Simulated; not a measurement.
# Cs3Sc: a trial structure relaxed, part 3 of 4

Where does this trial cell of Cs3Sc go when cell and atoms are let free?

DFT PBE, scalar-relativistic, plane waves, PAW. Earlier steps stand in the parts before.

### Step 4. Spin check on a coarse mesh

File input.yaml:

```yaml
crystal:
  lattice:
    - [6.5744231135, 0.0, 0.0]
    - [0.0, 6.5744231135, 0.0]
    - [0.0, 0.0, 6.5744231135]
  atoms:
    - { symbol: Cs, position: [0.0, 0.5, 0.5] }
    - { symbol: Cs, position: [0.5, 0.0, 0.5] }
    - { symbol: Cs, position: [0.5, 0.5, 0.0] }
    - { symbol: Sc, position: [0.0, 0.0, 0.0], spin: 1.0 }
basis:
  ecutwfc: 420
kpoints:
  mp_grid: { grid: [4, 4, 4] }
hamiltonian:
  xc: pbe
scf:
  occupations: { method: gaussian, width: 0.1 }
  lower_state_search: "off"
output:
  forces: true
  stress: true
  eigenvalues: true
  populations: true
magnetization:
  spin_polarized: true
```

Started as:

```sh
$ dft run input.yaml --threads 1 --pin off --max-ram 2048MiB --backend cpu --events-out ev --progress --plain --runs-dir out
```

Log, shortened:

```text
[...]
SCF converged after 17 iterations
Magnetization: 2.1096 μB (20.0548 up, 17.9452 down)
Absolute magnetization: 2.3397 μB (∫|ρ↑−ρ↓|, with the PAW one-centre terms)
Spin contamination: 0.0751 ħ² per cell (⟨S²⟩ above its minimum at these occupations)
[...]
       -0.000000       0.299070      -0.000000
        0.000000      -0.000000       0.299070
  P = ⅓ Tr σ = 0.2991 GPa (2.991 kbar)
--- Band table (eV; the first three rows and the last of 20) ---
[... band rows left out ...]
[...]
--- Löwdin populations: 4 sites ---
  site symbol       q [e]    m [muB]
     0     Cs      8.8041     0.1600
     1     Cs      8.8041     0.1600
     2     Cs      8.8041     0.1600
     3     Sc     11.1134     1.4383
  spilling = 0.012477 (of n_electrons = 38.000000)
```

It took 24 s on 1 thread of Arm Neoverse V1, shared host; peak memory 0.58 GiB.

Site by site:

| atom | moment in the atom's sphere (μB) | Löwdin electrons |
| --- | --- | --- |
| Cs1 | 0.07 | 8.80 |
| Cs2 | 0.07 | 8.80 |
| Cs3 | 0.07 | 8.80 |
| Sc4 | 1.35 | 11.11 |

The Löwdin counts miss 0.47 of the 38 electrons, which the atomic orbitals do not span, so they are no charges.

The same cell is solved with trial moments on Sc. The largest site moment that stays is 1.35 μB and the cell's total 2.11 μB. The workflow keeps spin only above 0.25 μB on a site, so spin is kept from here on.

### Step 5. Full relaxation

The end of the coarse run is made exact in the group found at a tolerance of 0.06 Å and reduced to its primitive cell.

File input.yaml:

```yaml
crystal:
  lattice:
    - [6.5744231135, 0.0, 0.0]
    - [0.0, 6.5744231135, 0.0]
    - [0.0, 0.0, 6.5744231135]
  atoms:
    - { symbol: Cs, position: [0.0, 0.5, 0.5] }
    - { symbol: Cs, position: [0.5, 0.0, 0.5] }
    - { symbol: Cs, position: [0.5, 0.5, 0.0] }
    - { symbol: Sc, position: [0.0, 0.0, 0.0], spin: 1.49 }
basis:
  ecutwfc: 420
kpoints:
  mp_grid: { grid: [8, 8, 8] }
hamiltonian:
  xc: pbe
scf:
  occupations: { method: gaussian, width: 0.1 }
output:
  forces: true
  stress: true
  eigenvalues: true
  populations: true
magnetization:
  spin_polarized: true
relax:
  adjacent_minimum: "off"
  f_tol: 0.01
  max_steps: 80
  cell: { stress_tol: 0.05 }
```

Started as:

```sh
$ dft run input.yaml --threads 1 --pin off --max-ram 2048MiB --backend cpu --events-out ev --progress --plain --runs-dir out
```

Log:

```text
Warning: where an SCF of this run starts from atoms to list the orders of its open shells, Sc (site 3, from 0) starts with 1.00 μB on its 3d shell, in the place of the 1.49 μB that the deck gives it: its open shells can hold no more by Hund's first rule. To start from spheres of the given moment, type scf.initial_density.shell_occupations: []
Warning: RAYON_NUM_THREADS=1 ignored (pool sized by the plan → 1); use --threads N
[... 9 set-up lines as earlier in the session ...]
Crystal: 4 atoms, lattice volume = 284.167 Å³
Basis set: ecut = 420 eV, 5497 PW (Γ), exchange–correlation on 90×90×90 points (8 copies of the dense FFT grid, shifted against one another)
Bands: 24, of which v1, the nominal top of the filled ones, is band 19 counted from 1 (18 counted from 0)
[... 1 set-up line as earlier in the session ...]
Space group: Pm-3m (ITA 221), of the structure as read, at distance tolerance 6.6e-5 Å
Magnetic group: BNS 221.92 (UNI 1594), of the structure as read, at distance tolerance 6.6e-5 Å
k-points: 35 of 512
[... 5 set-up lines as earlier in the session ...]
Initial density: superposition of atomic densities (chi_scale 0.1, normalization cell, long waves kept (reshape's long-wave potential 0.00 eV rms))
Starting moments: Σ|m| = 1.49 μB on 1 of 4 sites
[... 2 set-up lines as earlier in the session ...]
SCF iter   1: F=—  HF=-19145.397254 eV  |F-HF|=—  |Δ(HF+E_count)|=         —  Δρ=1.33e-2 (↑1.33e-2 ↓2.76e-3)  dr2=1.94e0  dr2_m=7.81e-2  M=1.216 μB ∫|m|=1.216 μB  β_m=0.30  ethr=3.10e-3  ⟨swp⟩=6.9  Hψ=8844  notcnv=0
Mixer restart at iter 1: flushing history
preconditioner: auto → Kerker (q_TF=auto, 1.951 Å⁻¹)  [metal: Δε(μ)=0.002 eV  Ē_g=8.465 eV  σ=0.100 eV  W_gap=0.01  n_scr=32 (ndim 8)  ℏωp=10.8 eV  f_vac=0.000  D(μ)=10.71/eV (n_scr^D=80)]
spin=Collinear: Kerker preconditioning applied to the charge; magnetization (m = ρ↑ − ρ↓) channel mixes plain (no charge-response kernel on spin).
SCF iter   2: F=—  HF=-19145.380079 eV  |F-HF|=—  |Δ(HF+E_count)|=   1.72e-2  Δρ=5.02e-3 (↑5.02e-3 ↓1.99e-3)  dr2=4.07e-1  dr2_m=9.85e-3  M=1.285 μB ∫|m|=1.285 μB  β_m=0.40  ethr=3.10e-3  ⟨swp⟩=2.8  Hψ=2783  notcnv=0  defer=5
SCF iter   3: F=—  HF=-19145.314901 eV  |F-HF|=—  |Δ(HF+E_count)|=   6.52e-2  Δρ=3.27e-3 (↑3.27e-3 ↓1.24e-3)  dr2=2.89e-2  dr2_m=7.03e-3  M=1.393 μB ∫|m|=1.398 μB  β_m=0.70  ethr=1.07e-3  ⟨swp⟩=3.2  Hψ=2966  notcnv=1  defer=3
SCF iter   4: F=—  HF=-19145.425453 eV  |F-HF|=—  |Δ(HF+E_count)|=         —  Δρ=5.55e-3 (↑5.55e-3 ↓1.73e-3)  dr2=8.55e-2  dr2_m=3.11e-2  M=1.860 μB ∫|m|=1.892 μB  β_m=0.70  ethr=7.61e-5  ⟨swp⟩=2.6  Hψ=3628  notcnv=0  defer=1
Mixer restart at iter 4: flushing history
SCF iter   5: F=—  HF=-19145.446079 eV  |F-HF|=—  |Δ(HF+E_count)|=   2.06e-2  Δρ=1.91e-3 (↑1.91e-3 ↓8.14e-4)  dr2=9.21e-3  dr2_m=2.46e-3  M=1.913 μB ∫|m|=1.972 μB  β_m=0.76  ethr=7.61e-5  ⟨swp⟩=3.1  Hψ=3982  notcnv=0  defer=2
SCF iter   6: F=—  HF=-19145.455279 eV  |F-HF|=—  |Δ(HF+E_count)|=   9.20e-3  Δρ=1.30e-3 (↑1.30e-3 ↓3.54e-4)  dr2=6.95e-3  dr2_m=1.19e-3  M=1.961 μB ∫|m|=2.062 μB  β_m=0.88  ethr=2.42e-5  ⟨swp⟩=2.0  Hψ=3516  notcnv=0  defer=2
SCF iter   7: F=—  HF=-19145.459150 eV  |F-HF|=—  |Δ(HF+E_count)|=   3.87e-3  Δρ=6.33e-4 (↑6.33e-4 ↓2.18e-4)  dr2=2.33e-3  dr2_m=3.18e-4  M=1.980 μB ∫|m|=2.143 μB  β_m=0.94  ethr=1.83e-5  ⟨swp⟩=2.6  Hψ=3496  notcnv=0  defer=4
SCF iter   8: F=—  HF=-19145.460021 eV  |F-HF|=—  |Δ(HF+E_count)|=   8.71e-4  Δρ=1.25e-4 (↑9.31e-5 ↓1.25e-4)  dr2=1.97e-4  dr2_m=1.64e-5  M=1.984 μB ∫|m|=2.173 μB  β_m=0.97  ethr=6.14e-6  ⟨swp⟩=2.1  Hψ=2129  notcnv=0  defer=3
SCF iter   9: F=—  HF=-19145.460422 eV  |F-HF|=—  |Δ(HF+E_count)|=   4.01e-4  Δρ=5.06e-5 (↑5.06e-5 ↓4.32e-5)  dr2=3.31e-5  dr2_m=3.33e-6  M=1.990 μB ∫|m|=2.211 μB  β_m=0.99  ethr=5.19e-7  ⟨swp⟩=2.9  Hψ=2676  notcnv=0  defer=3
SCF iter  10: F=—  HF=-19145.460482 eV  |F-HF|=—  |Δ(HF+E_count)|=   6.01e-5  Δρ=3.84e-5 (↑3.84e-5 ↓1.54e-5)  dr2=6.22e-6  dr2_m=1.38e-6  M=1.990 μB ∫|m|=2.224 μB  β_m=0.99  ethr=8.70e-8  ⟨swp⟩=2.9  Hψ=2725  notcnv=0  defer=3
SCF iter  11: F=—  HF=-19145.460494 eV  |F-HF|=—  |Δ(HF+E_count)|=   1.15e-5  Δρ=1.33e-5 (↑1.33e-5 ↓7.90e-6)  dr2=8.18e-7  dr2_m=1.97e-7  M=1.991 μB ∫|m|=2.229 μB  β_m=1.00  ethr=1.64e-8  ⟨swp⟩=2.5  Hψ=2705  notcnv=0  defer=3
SCF iter  12: F=—  HF=-19145.460498 eV  |F-HF|=—  |Δ(HF+E_count)|=   4.38e-6  Δρ=6.66e-6 (↑6.66e-6 ↓2.60e-6)  dr2=3.46e-7  dr2_m=4.07e-8  M=1.991 μB ∫|m|=2.233 μB  β_m=1.00  ethr=2.15e-9  ⟨swp⟩=3.0  Hψ=3169  notcnv=0  defer=3
SCF iter  13: F=—  HF=-19145.460499 eV  |F-HF|=—  |Δ(HF+E_count)|=   5.78e-7  Δρ=2.78e-6 (↑2.78e-6 ↓1.30e-6)  dr2=5.14e-8  dr2_m=8.83e-9  M=1.992 μB ∫|m|=2.234 μB  β_m=1.00  ethr=9.10e-10  ⟨swp⟩=2.5  Hψ=2648  notcnv=0  defer=3
iter 14 did not close the SCF: its close was put off until two iterations running show no level that it waits for move by more than its bar (scf_convergence_deferred on its scf_iter line)
SCF iter  14: F=-19145.460499 eV  HF=-19145.460499 eV  |F-HF|=1.48e-9  |Δ(HF+E_count)|=   1.91e-7  Δρ=7.47e-7 (↑7.47e-7 ↓3.23e-7)  dr2=3.92e-9  dr2_m=6.13e-10  M=1.992 μB ∫|m|=2.235 μB  β_m=1.00  ethr=1.35e-10  ⟨swp⟩=4.2  Hψ=7058  notcnv=0
iter 15 did not close the SCF: its close was put off until two iterations running show no level that it waits for move by more than its bar (scf_convergence_deferred on its scf_iter line)
SCF iter  15: F=-19145.460499 eV  HF=-19145.460499 eV  |F-HF|=3.46e-10  |Δ(HF+E_count)|=   1.61e-8  Δρ=1.34e-7 (↑1.34e-7 ↓7.65e-8)  dr2=6.09e-11  dr2_m=2.41e-11  M=1.992 μB ∫|m|=2.236 μB  β_m=1.00  ethr=1.03e-11  ⟨swp⟩=1.3  Hψ=4769  notcnv=0
SCF iter  16: F=-19145.460499 eV  HF=-19145.460499 eV  |F-HF|=2.26e-10  |Δ(HF+E_count)|=   1.10e-9  Δρ=2.19e-7 (↑2.19e-7 ↓3.51e-8)  dr2=3.11e-10  dr2_m=3.72e-11  M=1.992 μB ∫|m|=2.236 μB  ethr=1.00e-12  ⟨swp⟩=1.0  Hψ=4657  notcnv=0
the search or the solves at the SCF's close seem to have found levels that the self-consistency loop had missed (the run counts 1). By its estimate they hold under 1e-12 electrons; where the run keeps them, the occupations were computed again with them
SCF 1 converged in 16 iterations: F = -19145.460499 eV  dr2 = 3.11e-10
relax step   1: F+E_penalty+E_count = -19145.46049892 eV  Δ(F+E_penalty+E_count) = +0.000e0 eV  max|allowed force component| = 6.363e-29 eV/Å  Δτ_max = 0.0000 Å  P = +0.309 GPa  Ω = 284.167 Å³  (16 SCF iters, dr2 threshold 1.00e-7 eV, accepted)
[... 18 lines left out ...]
relax step   2: F+E_penalty+E_count = -19145.46599087 eV  Δ(F+E_penalty+E_count) = -5.492e-3 eV  max|allowed force component| = 3.529e-30 eV/Å  Δτ_max = 0.0000 Å  P = +0.262 GPa  Ω = 287.287 Å³  energy of the carried Pulay correction = -6.640e-5 eV  (8 SCF iters, dr2 threshold 2.39e-7 eV, accepted)
[... 19 lines left out ...]
relax step   3: F+E_penalty+E_count = -19145.48134202 eV  Δ(F+E_penalty+E_count) = -1.535e-2 eV  max|allowed force component| = 2.876e-30 eV/Å  Δτ_max = 0.0000 Å  P = +0.021 GPa  Ω = 305.804 Å³  energy of the carried Pulay correction = -4.460e-4 eV  (10 SCF iters, dr2 threshold 1.71e-7 eV, accepted)
[... 13 lines left out ...]
relax step   4: F+E_penalty+E_count = -19145.48176112 eV  Δ(F+E_penalty+E_count) = -4.191e-4 eV  max|allowed force component| = 1.898e-30 eV/Å  Δτ_max = 0.0000 Å  P = +0.021 GPa  Ω = 305.804 Å³  stress off target by 2.11e-2 GPa  SCF on the basis re-selected at this cell (its energy is not comparable with the rows above)  (7 SCF iters)
basis re-selected at this cell: Δ(F+E_penalty+E_count) = -4.191e-4 eV, ΔP = -0.000 GPa vs the last step (what re-selecting the basis moved, of the pressure what is left beyond the Pulay correction that the steps carried, after the strain that the cell walked since its last selection, with what the two solves' SCF thresholds leave and, on support functions, any second-order correction that the steps lacked; it is no measure of the basis error at this ecutwfc). The dense FFT grid was sized anew with the basis: this SCF ran on 48×48×48 points, the steps before it on 45×45×45, so part of this shift can come from that change (see relax.cell in the input reference). This SCF's stress stands 2.11e-2 GPa from its target on what of the cell is left free (relax.cell.stress_tol is 5.00e-2 GPa) and its largest allowed force component is 1.90e-30 eV/Å (relax.f_tol is 1.00e-2 eV/Å): within both
SCF converged after 7 iterations
Magnetization: 1.9842 μB (19.9921 up, 18.0079 down)
Absolute magnetization: 2.2221 μB (∫|ρ↑−ρ↓|, with the PAW one-centre terms)
Spin contamination: 0.0712 ħ² per cell (⟨S²⟩ above its minimum at these occupations)
Per-site moments (μB) at R_I (Å): [(0.05619985474189962, 1.9651238002687932), (0.05619985474189992, 1.9651238002687932), (0.056199854741900104, 1.9651238002687932), (1.3432287266085117, 1.9651238002687932)]
Free energy (F): -19145.481761 eV
Harris-Foulkes:  -19145.481761 eV  (|F-HF|=3.64e-12)
Internal energy: -19145.457014 eV  (E = F + TS)
E sigma→0 (E₀):  -19145.469387 eV
Entropy (-TS):   -0.024747 eV (-6.187 meV/atom)
Fermi energy:    3.510833 eV
--- Per-component energies (eV) ---
  E_band       = -474.382915
  E_kinetic    = 680.472521
  E_local      = -2247.407979  (includes V_loc(G=0)·N_el)
  E_nonlocal   = 177.948737
  E_hartree    = 797.489677
  E_xc         = -621.024158
  E_vxc        = -500.212539  (∫ρ·V_xc dr)
  E_paw        = -16156.924984  (= ΣΔE_a)
  E_vpaw       = -180.163021  (= ΣTr[D̂ρ^β])
  E_aug_tail   = 0.000006  (compensation charges beyond the density's cutoff)
  E_ewald      = -1776.010833
  E_smearing   = -0.024747  (= −TS)
  E_closure    = -0.000000  (closes the sum)
  Σ components = -19145.481761   (vs F -19145.481761, Δ=0.00e0)
--- Forces (eV/Å), atoms counted from 1 ---
  atom   1  Cs     0.00000000    -0.00000000    -0.00000000
  atom   2  Cs     0.00000000     0.00000000    -0.00000000
  atom   3  Cs     0.00000000     0.00000000     0.00000000
  atom   4  Sc    -0.00000000     0.00000000    -0.00000000
  max |Σ_I F_I| component: 3.19e-30 eV/Å
--- Stress (GPa, compression-positive) ---
        0.021083      -0.000000       0.000000
       -0.000000       0.021083      -0.000000
        0.000000      -0.000000       0.021083
  P = ⅓ Tr σ = 0.0211 GPa (0.211 kbar)
--- Band table (eV; the first three rows and the last of 70) ---
  k-point 0 ↑: bands = ["-47.6136", "-26.2428", "-26.2428", "-26.2428", "-19.9663", "-19.9277", "-19.9277", "-6.9609", "-6.9609", "-6.9609", "-6.7248", "-6.7248", "-6.7248", "-6.6372", "-6.6372", "-6.6372", "0.9085", "3.0306", "3.0306", "3.3102", "3.7451", "3.7451", "3.7451", "4.8086"]
  k-point 1 ↑: bands = ["-47.6136", "-26.2428", "-26.2428", "-26.2428", "-19.9650", "-19.9290", "-19.9277", "-6.9541", "-6.9541", "-6.9507", "-6.7274", "-6.7274", "-6.7261", "-6.6519", "-6.6420", "-6.6420", "0.9745", "3.0298", "3.0635", "3.3431", "3.7586", "3.7619", "3.7619", "4.4056"]
  k-point 2 ↑: bands = ["-47.6136", "-26.2428", "-26.2428", "-26.2428", "-19.9614", "-19.9326", "-19.9276", "-6.9360", "-6.9360", "-6.9210", "-6.7360", "-6.7360", "-6.7294", "-6.6924", "-6.6531", "-6.6531", "1.1613", "2.9401", "3.1440", "3.4273", "3.7926", "3.8102", "3.8102", "4.0544"]
  k-point 34 ↓: bands = ["-46.7885", "-25.4121", "-25.4121", "-25.4121", "-19.9282", "-19.9282", "-19.9282", "-7.1124", "-6.8788", "-6.8788", "-6.8788", "-6.6757", "-6.6757", "-6.5937", "-6.5937", "-6.5937", "2.2934", "3.5781", "3.5781", "3.5781", "4.5325", "4.5325", "4.5325", "4.8101"]
--- Relaxed structure (3 steps of the walk, 3 accepted, 1 SCFs on fresh bases) ---
  F+E_penalty+E_count = -19145.48176112 eV   max|allowed force component| = 1.898e-30 eV/Å   (the final SCF, on the basis selected at the relaxed cell)
  cell:  # Å, volume = 305.8038 Å³
    - [6.737223588078266, 1.0943695673575386e-33, 1.0271626370065257e-33]
    - [1.0943695673575386e-33, 6.737223588078266, 0.0]
    - [1.0271626370065257e-33, 0.0, 6.737223588078266]
  atoms:
    - { symbol: Cs, position: [4.3331123155582877e-35, 0.5, 0.5] }
    - { symbol: Cs, position: [0.5, 1.2816247694534904e-35, 0.5] }
    - { symbol: Cs, position: [0.5, 0.5, 1.2205950189614539e-36] }
    - { symbol: Sc, position: [9.154462629351248e-36, -1.8308925279048867e-36, -3.661785055747606e-36] }
--- Löwdin populations: 4 sites ---
  site symbol       q [e]    m [muB]
     0     Cs      8.8252     0.1337
     1     Cs      8.8252     0.1337
     2     Cs      8.8252     0.1337
     3     Sc     11.0972     1.4094
  spilling = 0.011243 (of n_electrons = 38.000000)
```

It took 3.3 min on 1 thread of Arm Neoverse V1, shared host; peak memory 0.79 GiB.

Relaxation path:

| step | E - E(step 1) (eV/cell) | largest force component (eV/Å) | pressure (GPa) | volume (Å³) |
| --- | --- | --- | --- | --- |
| 1 | 0.0000 | 0.0000 | 0.31 | 284.17 |
| 2 | -0.0055 | 0.0000 | 0.26 | 287.29 |
| 3 | -0.0208 | 0.0000 | 0.02 | 305.80 |
| 4 | -0.0213 | 0.0000 | 0.02 | 305.80 |

Step 1 is the start. Step 4 repeats the geometry before it on a plane-wave basis chosen anew for that cell, so its energy need not be comparable with the rows above.

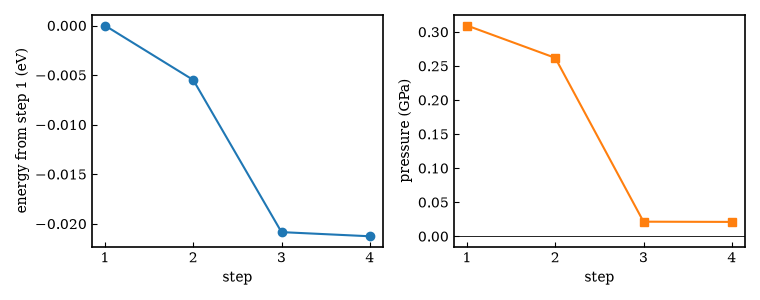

Energy and pressure along the relaxation.

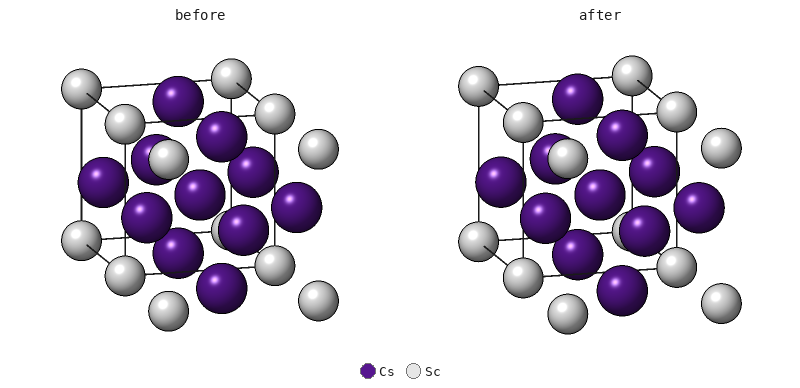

Before and after, at one scale.

|  | before | after | change |
| --- | --- | --- | --- |
| a (Å) | 6.574 | 6.737 | +2.5 % |
| b (Å) | 6.574 | 6.737 | +2.5 % |
| c (Å) | 6.574 | 6.737 | +2.5 % |
| volume (Å³/atom) | 71.04 | 76.45 | +7.6 % |
| shortest distance (Å) | 4.649 | 4.764 | +2.5 % |
| space group (0.01 Å) | Pm-3m | Pm-3m | same |

The run keeps the 48 symmetry operations of the start, so it could not have lowered the symmetry.

Site by site:

| atom | moment in the atom's sphere (μB) | Löwdin electrons |
| --- | --- | --- |
| Cs1 | 0.06 | 8.83 |
| Cs2 | 0.06 | 8.83 |
| Cs3 | 0.06 | 8.83 |
| Sc4 | 1.34 | 11.10 |

The Löwdin counts miss 0.43 of the 38 electrons, which the atomic orbitals do not span, so they are no charges.

(Continued in part 4 of 4.)
